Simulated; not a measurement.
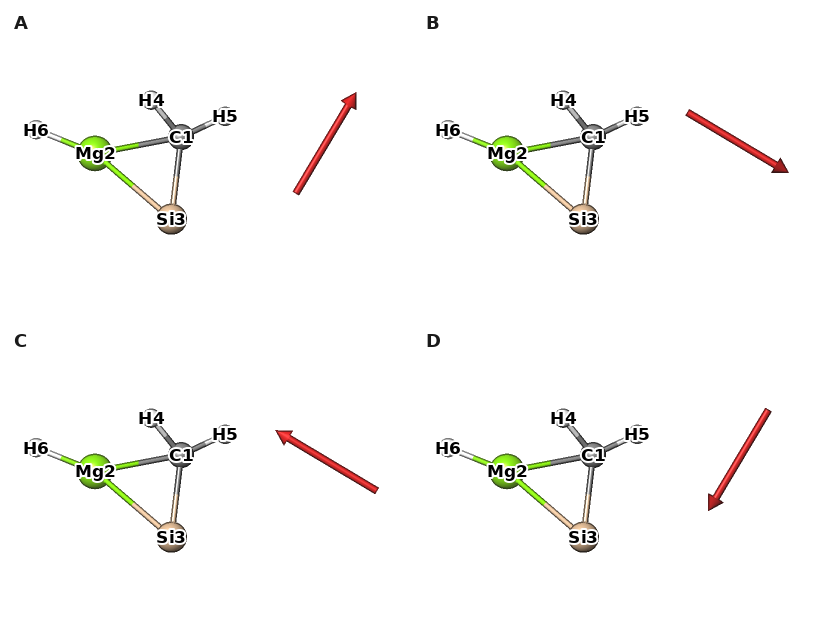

The same molecule four times, each with an arrow. The species is neutral and a spin doublet. Computed geometry: PBE-D4/def2-SVP optimisation. No frequency run is at hand to confirm it as a minimum. Properties computed with UKS PBE-D4/def2-SVP.

Question: Which arrow points along the dipole moment, from the negative to the positive end?

Answer: A. The dipole moment is 1.17 D; it points from the side of Si3, H6 to the side of H5 (the outermost atoms at the two ends).

Run time: the run behind this (6 atoms in its input) took 27 s (wall time) on 2 threads of Arm Neoverse V1. The host was shared, and the program was a development build.
